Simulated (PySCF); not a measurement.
# C2H2BMg (doublet): what the fields show

```xyz
6

C     0.9028   -1.2499   -0.8343
C     1.9084   -1.3289   -1.5400
B    -0.3175   -1.1567    0.0233
Mg    3.5930   -1.4634   -2.7301
H    -1.1618   -0.3490   -0.2148
H    -0.4575   -1.8891    0.9538
```

Geometry: B3LYP-D3(BJ)/6-311G**.

All numbers below come from PySCF, Gaussian-basis quantum chemistry of an isolated molecule with PySCF, energy and nuclear gradient, functional PBE0.

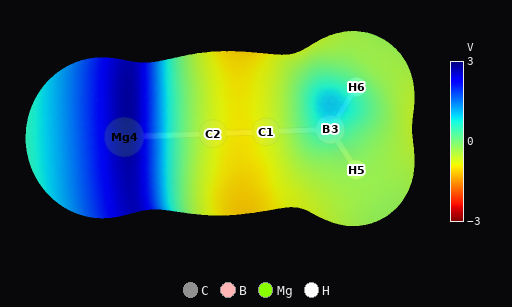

Figure 1. The molecular electrostatic potential painted on the density surface at 0.002 e/bohr³, seen at a tilt; the colour scale runs from red (negative) to blue (positive).

> Which sites attract a positive test charge, and which a negative one?

A positive charge is drawn to the negative regions and a negative charge to the positive ones. The most negative region (about −1.2 V) lies over C1 and C2, the most positive (about +2.8 V) over Mg4.

> What dipole moment does the calculation give?

Its dipole moment is 3.16 D.

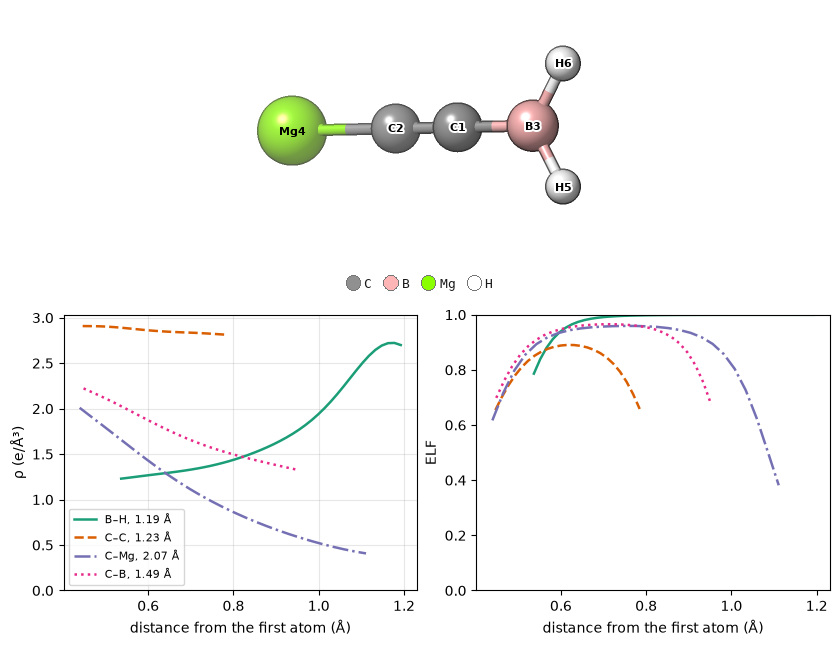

Figure 2. Total electron density and electron localisation function along straight lines between neighbouring atoms. The curves leave out the atomic cores. The structure is drawn too.

> What can be read from the curves?

B–H (1.19 Å): the density is about 1.3 e/Å³ at the midpoint; the ELF climbs to about 1 towards the hydrogen, as it does in any bond to H: an ordinary covalent bond to hydrogen.
C–C (1.23 Å): ρ at the midpoint is about 2.9 e/Å³; the ELF peaks at about 0.90 between the atoms (a multiple bond).
C–Mg (2.07 Å): ρ is about 0.48 e/Å³ halfway; the ELF peaks at about 0.95 in the valence shell of C, 0.7 Å from its nucleus, and is about 0.75 at the midpoint.
C–B (1.49 Å): ρ at the midpoint is about 1.6 e/Å³; the ELF peaks at about 0.95 between the atoms; localised, covalent bonding.

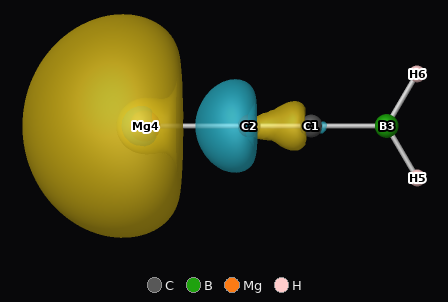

Figure 3. One frontier orbital at ±0.08 Å⁻³ᐟ² (yellow and cyan are the two phases), seen across its widest extent.

> Which orbital is it: HOMO (β) or LUMO (β)?

The LUMO (β), at −2.52 eV. It lies mainly on Mg4 (about 90 %) and C2 (about 10 %).

Timing: the PySCF run behind this (6 atoms in its input) took 78 s of wall time on 2 threads of Intel Xeon Platinum 8375C (Ice Lake). The host was shared with other jobs.
